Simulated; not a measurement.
# Geometry relaxation of C2H6OTe

The run: geometry relaxation of C2H6OTe. Method and program: RKS PBE-D4/def2-SVP.

It belongs to a series of runs on one base structure; here: end point B relaxed. Figures and captions count atoms from 1; the log counts them from 0 in places.

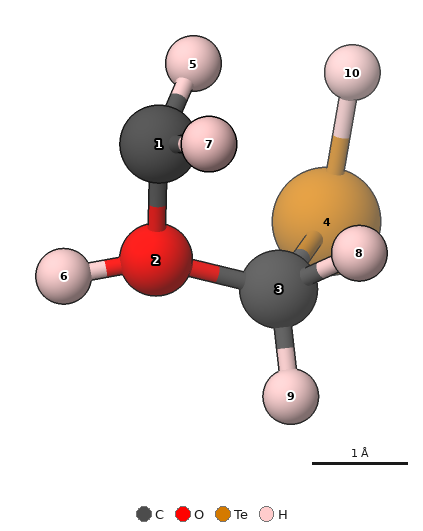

Figure 1. The input geometry (ball-and-stick view, seen at a tilt; atoms are numbered from 1 in the order of the input). Bond lengths as drawn: C–H 1.12 to 1.18 Å, C–O 1.37 to 1.38 Å, C–Te 2.16 Å, H–O 0.99 Å and H–Te 1.70 Å.

## Input file
```yaml
crystal:
  periodic: [false, false, false]
  atoms:
    - { symbol: C, position_ang: [-0.8175, 0.923, 0.2076] }
    - { symbol: O, position_ang: [-0.8782, -0.4079, 0.5154] }
    - { symbol: C, position_ang: [0.4071, -0.9202, 0.4638] }
    - { symbol: Te, position_ang: [0.9685, -1.6664, -1.487] }
    - { symbol: H, position_ang: [-0.4135, 1.1448, -0.8215] }
    - { symbol: H, position_ang: [-1.85692, -0.48929, 0.64023] }
    - { symbol: H, position_ang: [-0.3066, 1.5568, 0.9805] }
    - { symbol: H, position_ang: [1.2573, -0.1767, 0.7977] }
    - { symbol: H, position_ang: [0.4962, -1.7661, 1.217] }
    - { symbol: H, position_ang: [1.2839, -0.0837, -2.0312] }
basis:
  gaussian: { orbitals: def2-SVP }
hamiltonian:
  xc: pbe
  dispersion: d4
relax:
  f_tol: 0.02
  max_steps: 50
```

Command:
```bash
dft run input.yaml --threads 2 --pin off --max-ram 3072MiB --backend cpu --events-out ev --progress --plain --runs-dir out
```

## Output
```
The last accepted step is kept in [file] (removed where the run ends without a failure and the disk answers)
Engine: dft, x86_64-unknown-linux-gnu
Functional definition: PBE
  parameter kappa = 0.804
  parameter beta = 0.06672455060314922
  exchange = pbe_x(kappa = kappa, mu = beta*pi^2/3)
  correlation = pbe_c(beta = beta)
1127 factors; their error is unknown
mean field evaluation 1: about -11488.3267 eV, gradient 5.7e1 eV
mean field evaluation 2: about -11434.3527 eV, gradient 1.2e2 eV
mean field evaluation 4: about -11496.6059 eV, gradient 1.2e1 eV
mean field evaluation 8: about -11497.0181 eV, gradient 4.5e-1 eV
mean field evaluation 16: about -11496.9873 eV, gradient 2.6e-3 eV
mean field -11496.98734746 eV, -422.5064920812 hartree, gradient 3.5e-5 eV, S^2 0.000000; 1 other end points of the search recorded, 0 dependent functions left out
the calculation of the forces begins
reference -11496.98737912 eV, -422.5064932448 hartree; 25, 25 occupied and 73, 73 virtual orbitals, 1127 factors
relax step   1: F+E_penalty+E_count = -11497.20258159 eV  Δ(F+E_penalty+E_count) = +0.000e0 eV  max|allowed force component| = 5.891e0 eV/Å  Δτ_max = 0.0000 Å  (46 SCF iters, accepted)
these checks for a lower state are left out or cut short: starts, cluster_reference, orbital_swaps, neighbouring_geometries, increment
1127 factors; their error is unknown
mean field evaluation 32: about -11498.0065 eV, gradient 2.3e-5 eV
mean field -11498.00650340 eV, -422.5439453711 hartree, gradient 2.3e-5 eV, S^2 0.000000; 0 other end points of the search recorded, 0 dependent functions left out
[... from here on the field's lines of each further geometry are left out, up to the last ...]
relax step   2: F+E_penalty+E_count = -11498.21385972 eV  Δ(F+E_penalty+E_count) = -1.011e0 eV  max|allowed force component| = 2.453e0 eV/Å  Δτ_max = 0.1943 Å  (38 SCF iters, accepted)
relax step   3: F+E_penalty+E_count = -11498.49316895 eV  Δ(F+E_penalty+E_count) = -2.793e-1 eV  max|allowed force component| = 1.105e0 eV/Å  Δτ_max = 0.1946 Å  (39 SCF iters, accepted)
relax step   4: F+E_penalty+E_count = -11498.78036058 eV  Δ(F+E_penalty+E_count) = -2.872e-1 eV  max|allowed force component| = 9.117e-1 eV/Å  Δτ_max = 0.1995 Å  (35 SCF iters, accepted)
relax step   5: F+E_penalty+E_count = -11498.87013246 eV  Δ(F+E_penalty+E_count) = -8.977e-2 eV  max|allowed force component| = 1.017e0 eV/Å  Δτ_max = 0.1506 Å  (37 SCF iters, accepted)
relax step   6: F+E_penalty+E_count = -11498.91976487 eV  Δ(F+E_penalty+E_count) = -4.963e-2 eV  max|allowed force component| = 7.204e-1 eV/Å  Δτ_max = 0.0601 Å  (31 SCF iters, accepted)
relax step   7: F+E_penalty+E_count = -11498.95282120 eV  Δ(F+E_penalty+E_count) = -3.306e-2 eV  max|allowed force component| = 2.186e-1 eV/Å  Δτ_max = 0.1936 Å  (31 SCF iters, accepted)
relax step   8: F+E_penalty+E_count = -11498.97145649 eV  Δ(F+E_penalty+E_count) = -1.864e-2 eV  max|allowed force component| = 2.489e-1 eV/Å  Δτ_max = 0.1504 Å  (31 SCF iters, accepted)
relax step   9: F+E_penalty+E_count = -11498.97871365 eV  Δ(F+E_penalty+E_count) = -7.257e-3 eV  max|allowed force component| = 2.095e-1 eV/Å  Δτ_max = 0.0545 Å  (32 SCF iters, accepted)
relax step  10: F+E_penalty+E_count = -11498.98538417 eV  Δ(F+E_penalty+E_count) = -6.671e-3 eV  max|allowed force component| = 1.990e-1 eV/Å  Δτ_max = 0.0752 Å  (32 SCF iters, accepted)
relax step  11: F+E_penalty+E_count = -11498.99682875 eV  Δ(F+E_penalty+E_count) = -1.144e-2 eV  max|allowed force component| = 3.947e-1 eV/Å  Δτ_max = 0.0821 Å  (30 SCF iters, accepted)
relax step  12: F+E_penalty+E_count = -11499.03885058 eV  Δ(F+E_penalty+E_count) = -4.202e-2 eV  max|allowed force component| = 1.425e0 eV/Å  Δτ_max = 0.1993 Å  (38 SCF iters, accepted)
relax step  13: F+E_penalty+E_count = -11499.12625445 eV  Δ(F+E_penalty+E_count) = -8.740e-2 eV  max|allowed force component| = 2.410e0 eV/Å  Δτ_max = 0.1930 Å  (37 SCF iters, accepted)
relax step  14: F+E_penalty+E_count = -11499.31351334 eV  Δ(F+E_penalty+E_count) = -1.873e-1 eV  max|allowed force component| = 3.073e0 eV/Å  Δτ_max = 0.1925 Å  (39 SCF iters, accepted)
relax step  15: F+E_penalty+E_count = -11499.90482237 eV  Δ(F+E_penalty+E_count) = -5.913e-1 eV  max|allowed force component| = 3.657e0 eV/Å  Δτ_max = 0.1952 Å  (38 SCF iters, accepted)
relax step  16: F+E_penalty+E_count = -11500.78869282 eV  Δ(F+E_penalty+E_count) = -8.839e-1 eV  max|allowed force component| = 2.446e0 eV/Å  Δτ_max = 0.1922 Å  (37 SCF iters, accepted)
relax step  17: F+E_penalty+E_count = -11501.46094527 eV  Δ(F+E_penalty+E_count) = -6.723e-1 eV  max|allowed force component| = 1.445e0 eV/Å  Δτ_max = 0.1949 Å  (37 SCF iters, accepted)
relax step  18: F+E_penalty+E_count = -11501.65562312 eV  Δ(F+E_penalty+E_count) = -1.947e-1 eV  max|allowed force component| = 3.701e-1 eV/Å  Δτ_max = 0.1995 Å  (29 SCF iters, accepted)
relax step  19: F+E_penalty+E_count = -11501.60434306 eV  Δ(F+E_penalty+E_count) = +5.128e-2 eV  max|allowed force component| = 1.250e0 eV/Å  Δτ_max = 0.1947 Å  (31 SCF iters, rejected (line search))
relax step  20: F+E_penalty+E_count = -11501.69244423 eV  Δ(F+E_penalty+E_count) = -3.682e-2 eV  max|allowed force component| = 2.604e-1 eV/Å  Δτ_max = 0.0949 Å  (31 SCF iters, accepted)
relax step  21: F+E_penalty+E_count = -11501.70650321 eV  Δ(F+E_penalty+E_count) = -1.406e-2 eV  max|allowed force component| = 1.873e-1 eV/Å  Δτ_max = 0.1000 Å  (30 SCF iters, accepted)
relax step  22: F+E_penalty+E_count = -11501.70955339 eV  Δ(F+E_penalty+E_count) = -3.050e-3 eV  max|allowed force component| = 5.882e-2 eV/Å  Δτ_max = 0.0648 Å  (31 SCF iters, accepted)
relax step  23: F+E_penalty+E_count = -11501.71094521 eV  Δ(F+E_penalty+E_count) = -1.392e-3 eV  max|allowed force component| = 7.832e-2 eV/Å  Δτ_max = 0.0605 Å  (30 SCF iters, accepted)
relax step  24: F+E_penalty+E_count = -11501.71285070 eV  Δ(F+E_penalty+E_count) = -1.905e-3 eV  max|allowed force component| = 1.938e-2 eV/Å  Δτ_max = 0.0470 Å  (31 SCF iters, accepted)
relax step  25: F+E_penalty+E_count = -11501.71371959 eV  Δ(F+E_penalty+E_count) = -8.689e-4 eV  max|allowed force component| = 9.215e-2 eV/Å  Δτ_max = 0.0639 Å  (32 SCF iters, accepted)
relax step  26: F+E_penalty+E_count = -11501.71366379 eV  Δ(F+E_penalty+E_count) = +5.580e-5 eV  max|allowed force component| = 8.601e-2 eV/Å  Δτ_max = 0.0318 Å  (31 SCF iters, rejected (line search))
relax step  27: F+E_penalty+E_count = -11501.71429436 eV  Δ(F+E_penalty+E_count) = -5.748e-4 eV  max|allowed force component| = 6.009e-2 eV/Å  Δτ_max = 0.0155 Å  (31 SCF iters, accepted)
relax step  28: F+E_penalty+E_count = -11501.71474659 eV  Δ(F+E_penalty+E_count) = -4.522e-4 eV  max|allowed force component| = 6.911e-2 eV/Å  Δτ_max = 0.0411 Å  (31 SCF iters, accepted)
relax step  29: F+E_penalty+E_count = -11501.71496001 eV  Δ(F+E_penalty+E_count) = -2.134e-4 eV  max|allowed force component| = 5.686e-2 eV/Å  Δτ_max = 0.0150 Å  (31 SCF iters, accepted)
relax step  30: F+E_penalty+E_count = -11501.71491239 eV  Δ(F+E_penalty+E_count) = +4.762e-5 eV  max|allowed force component| = 6.287e-2 eV/Å  Δτ_max = 0.0522 Å  (30 SCF iters, rejected (line search))
relax step  31: F+E_penalty+E_count = -11501.71522999 eV  Δ(F+E_penalty+E_count) = -2.700e-4 eV  max|allowed force component| = 3.107e-2 eV/Å  Δτ_max = 0.0253 Å  (30 SCF iters, accepted)
relax step  32: F+E_penalty+E_count = -11501.71527835 eV  Δ(F+E_penalty+E_count) = -4.836e-5 eV  max|allowed force component| = 2.142e-2 eV/Å  Δτ_max = 0.0120 Å  (31 SCF iters, accepted)
the calculation of the forces begins
reference -11501.53117173 eV, -422.6734745434 hartree; 25, 25 occupied and 73, 73 virtual orbitals, 1127 factors
relax step  33: F+E_penalty+E_count = -11501.71531205 eV  Δ(F+E_penalty+E_count) = -3.370e-5 eV  max|allowed force component| = 1.510e-2 eV/Å  Δτ_max = 0.0106 Å  (31 SCF iters, accepted)
```

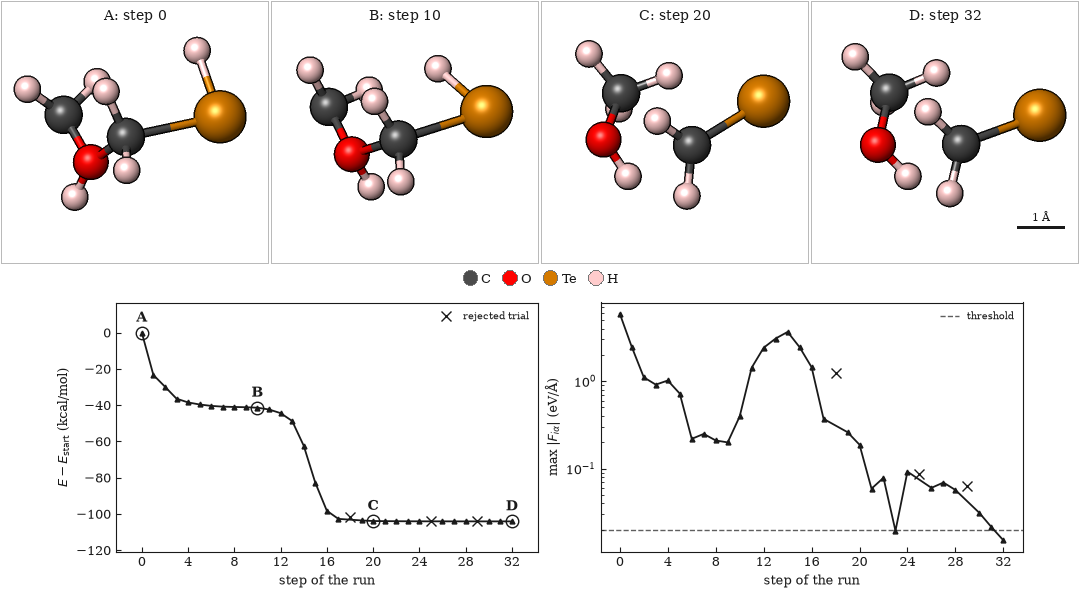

Figure 2. Frames of the relaxation (ball-and-stick view, seen at a tilt) above the curves, on which the letters mark them (the first geometry is step 0 here and step 1 in the log).

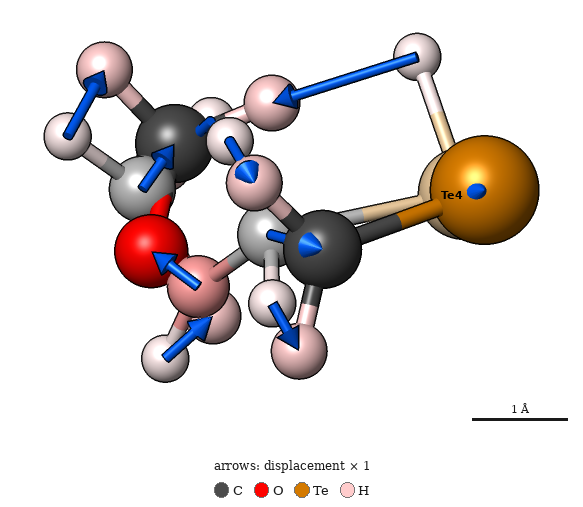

Figure 3. Start (faint) and end (solid) with the displacements as blue arrows, at true length (ball-and-stick view, seen at a tilt). The two geometries are laid on each other by the best rigid fit. H10 moves most after the best rigid fit: 1.67 Å. Largest moves by element: H 1.67 Å, C 0.97 Å, O 0.63 Å, Te 0.60 Å. Distances before and after: C1–H10 3.231 → 1.120 Å, Te4–H10 1.703 → 3.005 Å, O2–C3 1.385 → 2.649 Å, C3–Te4 2.163 → 1.988 Å. New bonds form: C1–H10 (3.23 → 1.12 Å). Bonds break: O2–C3 (1.38 → 2.65 Å), Te4–H10 (1.70 → 3.01 Å). Among the angles that change: Te4–C3–H8 106.6° → 122.0°, Te4–C3–H9 108.7° → 122.1°, H8–C3–H9 103.0° → 115.7°. Over 32 geometry steps the energy falls by 104.1 kcal/mol. The largest force component goes from 5.9 to 0.015 eV/Å. The line search rejected the trial steps at points 18, 25, 29 (counted from 0) and went back. (Atoms are counted from 1 in the order of the input.)

```
1127 factors; their error is unknown
mean field -11501.53113857 eV, -422.6734733245 hartree, gradient 1.8e-5 eV, S^2 0.000000; 2 other end points of the search recorded, 0 dependent functions left out
the calculation of the forces begins
reference -11501.53117173 eV, -422.6734745434 hartree; 25, 25 occupied and 73, 73 virtual orbitals, 1127 factors
Total energy: -11501.71534522 eV, -422.6802427941 hartree
Atom 0 at    -0.585613     1.113057    -0.369474 Å, force    -0.002014     0.000940     0.001927 eV/Å
Atom 1 at    -0.936021     0.151826     0.608480 Å, force    -0.009600    -0.009594    -0.009125 eV/Å
Atom 2 at     1.018998    -1.634499     0.684111 Å, force    -0.015104    -0.005719     0.000534 eV/Å
Atom 3 at     1.621733    -1.905870    -1.190496 Å, force    -0.000735    -0.000419     0.005797 eV/Å
Atom 4 at    -1.457266     1.435160    -0.984863 Å, force     0.007721    -0.000001     0.003283 eV/Å
Atom 5 at    -1.287208    -0.625762     0.133933 Å, force     0.009013     0.008019     0.007678 eV/Å
Atom 6 at    -0.192423     2.001334     0.163366 Å, force     0.000925    -0.003989    -0.007284 eV/Å
Atom 7 at     1.481070    -0.880856     1.343085 Å, force     0.001991    -0.001898     0.000418 eV/Å
Atom 8 at     0.263364    -2.285970     1.157800 Å, force     0.013572     0.006726    -0.006056 eV/Å
Atom 9 at     0.213647     0.745889    -1.063412 Å, force    -0.005768     0.005935     0.002828 eV/Å
Dipole moment:    -0.259387     0.135984    -0.001203 e Å
```

## Trajectory as extended XYZ (Å, eV, eV/Å), 10 of the 33 frames kept, from step=1 to step=33
```
10
Properties=species:S:1:pos:R:3:forces:R:3 step=1 energy=-11497.20258
C    -0.8175    0.9230    0.2076   -1.9182   5.8909  -1.2515
O    -0.8782   -0.4079    0.5154    0.5844   0.1971   0.4367
C     0.4071   -0.9202    0.4638    3.4294  -3.3553   1.7158
Te    0.9685   -1.6664   -1.4870    0.2806  -0.2363  -0.4161
H    -0.4135    1.1448   -0.8215   -0.2766  -0.4941   0.4886
H    -1.8569   -0.4893    0.6402    0.1359  -0.7084   0.0468
H    -0.3066    1.5568    0.9805    0.0072  -0.6762  -0.0984
H     1.2573   -0.1767    0.7977   -2.1228  -0.4791  -0.5586
H     0.4962   -1.7661    1.2170   -0.0061  -0.0360  -0.5337
H     1.2839   -0.0837   -2.0312   -0.1138  -0.1026   0.1704
10
Properties=species:S:1:pos:R:3:forces:R:3 step=5 energy=-11498.87013
C    -1.0146    1.2559    0.1872    0.4568  -0.4455  -0.0717
O    -0.7186   -0.2242    0.7047   -1.0167  -0.2877  -0.2425
C     0.5155   -1.0582    0.5254   -0.0076   0.1135   0.6522
Te    1.0017   -1.6619   -1.4807    0.0161  -0.1525  -0.1758
H    -0.6718    1.1860   -0.8878   -0.0958   0.0751   0.1337
H    -1.5422   -0.7265    0.4419    0.8447   0.4549   0.1382
H    -0.2027    1.8032    0.7340   -0.0445  -0.0234  -0.0621
H     1.3153   -0.4366    0.9956   -0.2036  -0.1758  -0.2682
H     0.3602   -1.9919    1.1102    0.0509   0.1458   0.0388
H     1.0975   -0.0315   -1.8480   -0.0003   0.2956  -0.1426
10
Properties=species:S:1:pos:R:3:forces:R:3 step=8 energy=-11498.97146
C    -0.8931    1.1890    0.1757    0.2092  -0.0257   0.0759
O    -0.7759   -0.2434    0.6592   -0.2035  -0.0055  -0.0377
C     0.5089   -1.0606    0.5872    0.0160  -0.1147  -0.2489
Te    1.0272   -1.6301   -1.4540   -0.0782   0.0967   0.0750
H    -0.5803    1.1591   -0.9017   -0.0671   0.0079  -0.0753
H    -1.4983   -0.7334    0.2074    0.0795   0.0056   0.0426
H    -0.0827    1.6905    0.7580   -0.0875  -0.0097  -0.0292
H     1.2568   -0.3513    0.9677    0.1402   0.0853   0.1514
H     0.3959   -1.9492    1.2387   -0.0251   0.0183   0.0222
H     0.7818    0.0438   -1.7557    0.0165  -0.0581   0.0240
10
Properties=species:S:1:pos:R:3:forces:R:3 step=12 energy=-11499.03885
C    -0.7857    1.1385    0.0771   -0.0521  -0.0105  -1.4247
O    -0.7703   -0.1319    0.6771   -0.3323   0.2583   0.2540
C     0.6106   -1.1663    0.6069    0.8680  -0.6691   0.5600
Te    1.1522   -1.4540   -1.4302   -0.1291   0.2819   0.1530
H    -0.8580    1.0767   -1.0751    0.0504   0.1909   1.1490
H    -1.4754   -0.6814    0.2621    0.1295   0.1539   0.0695
H     0.0652    1.7371    0.4635   -0.1771  -0.1051  -0.0360
H     1.3479   -0.5531    1.2045   -0.5513  -0.3140  -0.4038
H     0.2939   -2.0833    1.1674    0.1020   0.3472  -0.2720
H     0.5597    0.2318   -1.4709    0.0920  -0.1335  -0.0490
10
Properties=species:S:1:pos:R:3:forces:R:3 step=15 energy=-11499.90482
C    -0.6689    1.0813   -0.2334    1.4733  -0.7814  -3.6575
O    -0.7877    0.1481    0.7550   -0.9192   0.4177  -0.0025
C     0.8483   -1.4697    0.6396    0.2028  -1.0239   1.0824
Te    1.3714   -1.1922   -1.3089    0.2149  -0.4134   0.3728
H    -1.3165    0.9987   -1.2696    1.0451   0.5808   2.8338
H    -1.5100   -0.4877    0.5177    0.5608   0.3674   0.1327
H     0.0614    1.9394   -0.0347   -1.4535  -0.6396   0.1415
H     1.4669   -0.9920    1.4790   -0.6929  -0.5315  -0.9426
H     0.2237   -2.3848    0.9705    0.7278   1.2126  -0.4930
H     0.4516    0.4731   -1.0328   -1.1591   0.8113   0.5323
10
Properties=species:S:1:pos:R:3:forces:R:3 step=19 energy=-11501.60434 accepted=F
C    -0.5771    1.0977   -0.3939    0.0924  -0.5200  -0.1692
O    -0.8060    0.2924    0.7428   -0.2735  -0.2458  -0.1122
C     1.0558   -1.7405    0.6533   -1.2497   0.3359   0.3838
Te    1.7379   -1.6456   -1.2212   -0.0117  -0.1653   0.3650
H    -1.4720    1.2096   -1.0362   -0.1985   0.0988  -0.0475
H    -1.2954   -0.5066    0.4410    0.2589   0.3528   0.1243
H    -0.2440    2.0877   -0.0630    0.0835   0.3402   0.1877
H     1.4049   -1.0513    1.4644    0.1341  -0.4683  -0.3742
H     0.1009   -2.3039    0.9427    1.1449   0.2439  -0.3539
H     0.2354    0.6749   -1.0472    0.0194   0.0277  -0.0038
10
Properties=species:S:1:pos:R:3:forces:R:3 step=22 energy=-11501.70955
C    -0.5916    1.1124   -0.4099   -0.0014   0.0005   0.0166
O    -0.8331    0.2670    0.6940   -0.0289  -0.0051   0.0278
C     0.9980   -1.6807    0.6794   -0.0146  -0.0459   0.0031
Te    1.7206   -1.7016   -1.1716   -0.0037  -0.0080   0.0052
H    -1.5094    1.3178   -1.0047   -0.0287   0.0161  -0.0165
H    -1.2515   -0.5461    0.3537    0.0032   0.0109  -0.0123
H    -0.2052    2.0734   -0.0193    0.0054   0.0176   0.0169
H     1.4520   -1.0698    1.4777   -0.0244  -0.0004  -0.0152
H     0.1781   -2.3558    0.9910    0.0588   0.0474  -0.0048
H     0.1824    0.6978   -1.1078    0.0342  -0.0330  -0.0209
10
Properties=species:S:1:pos:R:3:forces:R:3 step=26 energy=-11501.71366 accepted=F
C    -0.5905    1.1166   -0.3843    0.0074  -0.0458   0.0185
O    -0.9196    0.1965    0.6425    0.0292   0.0728  -0.0860
C     1.0128   -1.6520    0.6839    0.0455  -0.0196   0.0657
Te    1.6568   -1.8288   -1.1886   -0.0111   0.0114   0.0158
H    -1.4740    1.4159   -0.9955    0.0140  -0.0124   0.0315
H    -1.2835   -0.5989    0.2087    0.0015   0.0140   0.0042
H    -0.1761    2.0261    0.0958   -0.0307  -0.0394   0.0138
H     1.4599   -0.9330    1.3942   -0.0507  -0.0443  -0.0674
H     0.2626   -2.3452    1.1079    0.0135   0.0603  -0.0160
H     0.1919    0.7171   -1.0820   -0.0186   0.0030   0.0198
10
Properties=species:S:1:pos:R:3:forces:R:3 step=29 energy=-11501.71496
C    -0.5884    1.1148   -0.3781    0.0172  -0.0175   0.0491
O    -0.9240    0.1761    0.6281    0.0104   0.0220  -0.0569
C     1.0159   -1.6452    0.6843    0.0416   0.0164  -0.0008
Te    1.6406   -1.8647   -1.1903   -0.0095   0.0037   0.0164
H    -1.4662    1.4168   -0.9932   -0.0198   0.0099  -0.0021
H    -1.2843   -0.6109    0.1765    0.0069   0.0112   0.0093
H    -0.1905    2.0176    0.1267   -0.0155  -0.0142  -0.0024
H     1.4777   -0.9165    1.3725   -0.0232  -0.0183  -0.0223
H     0.2542   -2.3094    1.1281   -0.0114   0.0012   0.0066
H     0.2053    0.7355   -1.0720    0.0033  -0.0145   0.0029
10
Properties=species:S:1:pos:R:3:forces:R:3 step=33 energy=-11501.71531
C    -0.5856    1.1131   -0.3695   -0.0020   0.0009   0.0019
O    -0.9360    0.1518    0.6085   -0.0096  -0.0096  -0.0091
C     1.0190   -1.6345    0.6841   -0.0151  -0.0057   0.0005
Te    1.6217   -1.9059   -1.1905   -0.0007  -0.0004   0.0058
H    -1.4573    1.4352   -0.9849    0.0077   0.0000   0.0033
H    -1.2872   -0.6258    0.1339    0.0090   0.0080   0.0077
H    -0.1924    2.0013    0.1634    0.0009  -0.0040  -0.0073
H     1.4811   -0.8809    1.3431    0.0020  -0.0019   0.0004
H     0.2634   -2.2860    1.1578    0.0136   0.0067  -0.0061
H     0.2136    0.7459   -1.0634   -0.0058   0.0059   0.0028
```

## Key numbers

```json
{"quantity": "outcome", "value": "converged"}
{"quantity": "total energy", "value": "−11501.7153 eV"}
{"quantity": "mean-field energy", "value": "−11501.5312 eV"}
{"quantity": "largest force (length of the vector) at the end", "value": "0.016 eV/Å"}
{"quantity": "hardware", "value": "2 threads of Intel Xeon (Sapphire Rapids), 16 GiB of memory available, shared host"}
{"quantity": "wall time", "value": "45 s (CPU time 85 s)"}
{"quantity": "peak memory", "value": "0.15 GiB"}
```
